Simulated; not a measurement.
## Run report: C₂H₈ClNSi, nudged elastic band (part 2 of 2)

Continued. System: C₂H₈ClNSi, SMILES CC(Cl)[SiH2]N. Method: RKS r2SCANh-D4/6-31G*. It belongs to a series of runs on one base structure; here: band between the two ends.

Geometry of the input (Å):
```
C  -1.6454  0.1197  -0.3381
C  -0.4197  -0.7318  -0.6157
Cl 0.2688  -0.2954  -2.2545
Si 0.9973  -0.4952  0.6347
N  1.6373  1.1003  0.6967
H  -1.3795  1.1792  -0.2717
H  -2.0871  -0.1850  0.6180
H  -2.4033  0.0049  -1.1187
H  -0.6974  -1.7873  -0.7028
H  2.0654  -1.4570  0.2683
H  0.4435  -0.7954  1.9843
H  2.0713  1.4971  -0.1253
H  1.1691  1.8109  1.2397
```

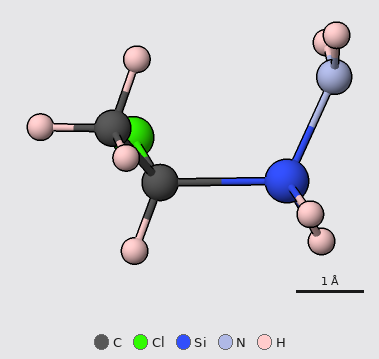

**Figure 1.** The structure as given in the input (ball-and-stick view, seen at a tilt).

```
Total energy: -24090.60453438 eV, -885.3133874402 hartree
Atom 0 at    -1.657223     0.105029    -0.359221 Å, force     0.008496    -0.014962     0.004378 eV/Å
Atom 1 at    -0.425041    -0.741719    -0.618205 Å, force    -0.009869    -0.003632    -0.005123 eV/Å
Atom 2 at     0.287415    -0.302936    -2.249485 Å, force    -0.003073    -0.003361     0.009651 eV/Å
Atom 3 at     0.980412    -0.483198     0.634633 Å, force     0.015176     0.002497    -0.004361 eV/Å
Atom 4 at     1.543474     1.133676     0.626335 Å, force     0.009215     0.011815    -0.013659 eV/Å
Atom 5 at    -1.391397     1.162827    -0.284118 Å, force     0.000317     0.013359     0.000642 eV/Å
Atom 6 at    -2.110985    -0.204004     0.590082 Å, force     0.001086     0.001462    -0.003270 eV/Å
Atom 7 at    -2.402758    -0.012720    -1.151138 Å, force    -0.001639     0.000809    -0.003729 eV/Å
Atom 8 at    -0.691938    -1.799410    -0.709569 Å, force     0.001632     0.002811     0.000560 eV/Å
Atom 9 at     2.030556    -1.482150     0.301429 Å, force    -0.005903     0.001062    -0.001105 eV/Å
Atom 10 at     0.449017    -0.737427     2.002386 Å, force    -0.005139    -0.002644     0.002754 eV/Å
Atom 11 at     1.972161     1.568474    -0.175894 Å, force    -0.003059    -0.006949    -0.000082 eV/Å
Atom 12 at     1.436809     1.758659     1.407565 Å, force    -0.007238    -0.002268     0.013345 eV/Å
Dipole moment:    -0.139498     0.201774     0.376868 e Å
this run last wrote the band of iteration 9 to [file]
```

The last band as extended XYZ (Å, eV, eV/Å)
```
13
Properties=species:S:1:pos:R:3:forces:R:3 image=0 energy=-24090.61281
C    -1.6454    0.1197   -0.3381    0.0001   0.0018  -0.0009
C    -0.4197   -0.7318   -0.6157    0.0010   0.0002   0.0008
Cl    0.2688   -0.2954   -2.2545   -0.0009  -0.0001   0.0033
Si    0.9973   -0.4952    0.6347    0.0027   0.0014  -0.0008
N     1.6373    1.1003    0.6967   -0.0020  -0.0051   0.0000
H    -1.3795    1.1792   -0.2717   -0.0004  -0.0007  -0.0008
H    -2.0871   -0.1850    0.6180   -0.0001   0.0002  -0.0003
H    -2.4033    0.0049   -1.1187    0.0005   0.0001   0.0003
H    -0.6974   -1.7873   -0.7028   -0.0003  -0.0002   0.0004
H     2.0654   -1.4570    0.2683    0.0003   0.0009   0.0000
H     0.4435   -0.7954    1.9843    0.0000  -0.0012  -0.0020
H     2.0713    1.4971   -0.1253    0.0004  -0.0010  -0.0015
H     1.1691    1.8109    1.2397   -0.0012   0.0036   0.0017
13
Properties=species:S:1:pos:R:3:forces:R:3 image=1 energy=-24090.61143
C    -1.6514    0.1137   -0.3448    0.0021  -0.0035   0.0043
C    -0.4195   -0.7305   -0.6148   -0.0001   0.0020  -0.0005
Cl    0.2796   -0.2853   -2.2481   -0.0002  -0.0008   0.0014
Si    0.9954   -0.4920    0.6371    0.0045   0.0003  -0.0029
N     1.6383    1.1013    0.6767    0.0016  -0.0117   0.0001
H    -1.3910    1.1738   -0.2708    0.0011   0.0038   0.0007
H    -2.0997   -0.1979    0.6060    0.0013   0.0020  -0.0001
H    -2.4018   -0.0020   -1.1326    0.0004   0.0012   0.0007
H    -0.6901   -1.7873   -0.7086   -0.0005   0.0005   0.0013
H     2.0458   -1.4787    0.2832    0.0002   0.0021  -0.0023
H     0.4465   -0.7656    1.9942   -0.0012  -0.0038   0.0005
H     2.0192    1.5207   -0.1598    0.0048  -0.0007   0.0050
H     1.2493    1.7949    1.2972   -0.0140   0.0086  -0.0081
13
Properties=species:S:1:pos:R:3:forces:R:3 image=2 energy=-24090.60767
C    -1.6555    0.1089   -0.3531    0.0018  -0.0087   0.0089
C    -0.4222   -0.7349   -0.6159   -0.0009  -0.0006  -0.0026
Cl    0.2838   -0.2924   -2.2480    0.0014  -0.0002   0.0011
Si    0.9898   -0.4876    0.6358    0.0096  -0.0066  -0.0060
N     1.6094    1.1112    0.6531    0.0161  -0.0152   0.0040
H    -1.3943    1.1683   -0.2785    0.0005   0.0094   0.0011
H    -2.1070   -0.2020    0.5966    0.0007   0.0030  -0.0009
H    -2.4025   -0.0090   -1.1436    0.0008   0.0016  -0.0004
H    -0.6895   -1.7926   -0.7089    0.0005   0.0043   0.0031
H     2.0334   -1.4873    0.2925   -0.0040   0.0006  -0.0039
H     0.4495   -0.7460    1.9993   -0.0028  -0.0041   0.0022
H     1.9831    1.5515   -0.1743    0.0018   0.0000  -0.0002
H     1.3423    1.7771    1.3599   -0.0254   0.0166  -0.0062
13
Properties=species:S:1:pos:R:3:forces:R:3 image=3 energy=-24090.60453
C    -1.6572    0.1050   -0.3592    0.0085  -0.0150   0.0044
C    -0.4250   -0.7417   -0.6182   -0.0099  -0.0036  -0.0051
Cl    0.2874   -0.3029   -2.2495   -0.0031  -0.0034   0.0097
Si    0.9804   -0.4832    0.6346    0.0152   0.0025  -0.0044
N     1.5435    1.1337    0.6263    0.0092   0.0118  -0.0137
H    -1.3914    1.1628   -0.2841    0.0003   0.0134   0.0006
H    -2.1110   -0.2040    0.5901    0.0011   0.0015  -0.0033
H    -2.4028   -0.0127   -1.1511   -0.0016   0.0008  -0.0037
H    -0.6919   -1.7994   -0.7096    0.0016   0.0028   0.0006
H     2.0306   -1.4822    0.3014   -0.0059   0.0011  -0.0011
H     0.4490   -0.7374    2.0024   -0.0051  -0.0026   0.0028
H     1.9722    1.5685   -0.1759   -0.0031  -0.0069  -0.0001
H     1.4368    1.7587    1.4076   -0.0072  -0.0023   0.0133
13
Properties=species:S:1:pos:R:3:forces:R:3 image=4 energy=-24090.60672
C    -1.6585    0.1021   -0.3638   -0.0060   0.0039   0.0002
C    -0.4265   -0.7449   -0.6199    0.0060  -0.0064   0.0001
Cl    0.2906   -0.3079   -2.2495   -0.0007  -0.0028   0.0028
Si    0.9730   -0.4769    0.6351   -0.0019  -0.0065   0.0028
N     1.4867    1.1576    0.6089   -0.0125   0.0322  -0.0149
H    -1.3914    1.1597   -0.2879   -0.0001   0.0010  -0.0008
H    -2.1139   -0.2062    0.5849    0.0007  -0.0008  -0.0031
H    -2.4027   -0.0161   -1.1571    0.0011  -0.0016  -0.0020
H    -0.6913   -1.8029   -0.7099    0.0002  -0.0014   0.0001
H     2.0313   -1.4724    0.3118   -0.0003   0.0038  -0.0001
H     0.4452   -0.7319    2.0044   -0.0033   0.0014   0.0006
H     1.9693    1.5693   -0.1748   -0.0042  -0.0047  -0.0018
H     1.5087    1.7357    1.4327    0.0211  -0.0181   0.0163
13
Properties=species:S:1:pos:R:3:forces:R:3 image=5 energy=-24090.61158
C    -1.6609    0.0996   -0.3669    0.0014  -0.0036  -0.0052
C    -0.4266   -0.7453   -0.6208   -0.0040   0.0032  -0.0046
Cl    0.2941   -0.3073   -2.2490   -0.0024  -0.0018   0.0066
Si    0.9663   -0.4698    0.6369    0.0112   0.0008   0.0040
N     1.4400    1.1812    0.6007   -0.0208   0.0125  -0.0099
H    -1.3949    1.1570   -0.2899   -0.0028   0.0030  -0.0014
H    -2.1169   -0.2099    0.5811   -0.0001  -0.0010  -0.0033
H    -2.4030   -0.0213   -1.1616   -0.0025  -0.0005  -0.0037
H    -0.6884   -1.8039   -0.7111    0.0040   0.0005   0.0025
H     2.0336   -1.4592    0.3190    0.0005   0.0049   0.0047
H     0.4432   -0.7295    2.0070   -0.0038   0.0022   0.0015
H     1.9484    1.5694   -0.1800   -0.0114  -0.0017  -0.0016
H     1.5857    1.7041    1.4496    0.0307  -0.0185   0.0106
13
Properties=species:S:1:pos:R:3:forces:R:3 image=6 energy=-24090.61561
C    -1.6640    0.0976   -0.3700   -0.0097   0.0054   0.0023
C    -0.4253   -0.7412   -0.6203    0.0059   0.0004  -0.0023
Cl    0.2984   -0.2986   -2.2456    0.0054   0.0015  -0.0028
Si    0.9622   -0.4648    0.6423   -0.0020  -0.0011   0.0032
N     1.4132    1.1957    0.6023   -0.0055   0.0054  -0.0035
H    -1.4039    1.1563   -0.2909   -0.0022  -0.0030  -0.0019
H    -2.1209   -0.2148    0.5766   -0.0021  -0.0006  -0.0021
H    -2.4035   -0.0272   -1.1667    0.0025  -0.0017  -0.0012
H    -0.6814   -1.8010   -0.7127    0.0017   0.0011   0.0023
H     2.0333   -1.4531    0.3292    0.0001   0.0030   0.0044
H     0.4401   -0.7290    2.0118   -0.0004   0.0006   0.0015
H     1.9062    1.5718   -0.1953   -0.0154   0.0004  -0.0018
H     1.6661    1.6732    1.4541    0.0217  -0.0115   0.0018
13
Properties=species:S:1:pos:R:3:forces:R:3 image=7 energy=-24090.61801
C    -1.6672    0.0963   -0.3714   -0.0018   0.0003   0.0038
C    -0.4224   -0.7349   -0.6192    0.0012   0.0058  -0.0021
Cl    0.3068   -0.2812   -2.2395    0.0045   0.0012  -0.0003
Si    0.9588   -0.4631    0.6509   -0.0012   0.0009   0.0016
N     1.4005    1.2016    0.6072   -0.0039  -0.0051   0.0021
H    -1.4141    1.1561   -0.2863   -0.0013  -0.0018  -0.0004
H    -2.1267   -0.2230    0.5716   -0.0017   0.0006  -0.0014
H    -2.4017   -0.0300   -1.1724    0.0021  -0.0013  -0.0015
H    -0.6731   -1.7952   -0.7186    0.0009  -0.0015   0.0013
H     2.0295   -1.4545    0.3438   -0.0006   0.0005   0.0006
H     0.4357   -0.7302    2.0194   -0.0013   0.0003   0.0013
H     1.8532    1.5742   -0.2163   -0.0082   0.0025  -0.0017
H     1.7411    1.6491    1.4455    0.0113  -0.0023  -0.0033
13
Properties=species:S:1:pos:R:3:forces:R:3 image=8 energy=-24090.61882
C    -1.6694    0.0947   -0.3725    0.0019  -0.0023   0.0010
C    -0.4184   -0.7280   -0.6176    0.0009   0.0035   0.0069
Cl    0.3186   -0.2607   -2.2307    0.0021   0.0003  -0.0030
Si    0.9554   -0.4626    0.6623   -0.0021   0.0084  -0.0074
N     1.3927    1.2043    0.6128   -0.0036  -0.0121   0.0021
H    -1.4238    1.1553   -0.2775    0.0001   0.0001  -0.0001
H    -2.1340   -0.2344    0.5645   -0.0009   0.0004   0.0000
H    -2.3968   -0.0305   -1.1803    0.0000   0.0001   0.0000
H    -0.6630   -1.7888   -0.7257   -0.0009  -0.0011  -0.0006
H     2.0243   -1.4583    0.3606    0.0004  -0.0014   0.0014
H     0.4278   -0.7320    2.0286    0.0006  -0.0007  -0.0001
H     1.7973    1.5748   -0.2368    0.0003   0.0008  -0.0026
H     1.8098    1.6314    1.4272    0.0012   0.0041   0.0024
```

Key numbers

- outcome: converged
- highest image above the start: 0.008 eV
- highest image above the end: 0.014 eV
- wall time: 4.4 min (CPU time 8.5 min)
- peak memory: 0.28 GiB

Remarks

Whether the highest image is a saddle point, and of what order, was not checked.

Hardware: 2 threads of AMD EPYC 7B13 (Zen 3). The host was shared, and the program was a development build.
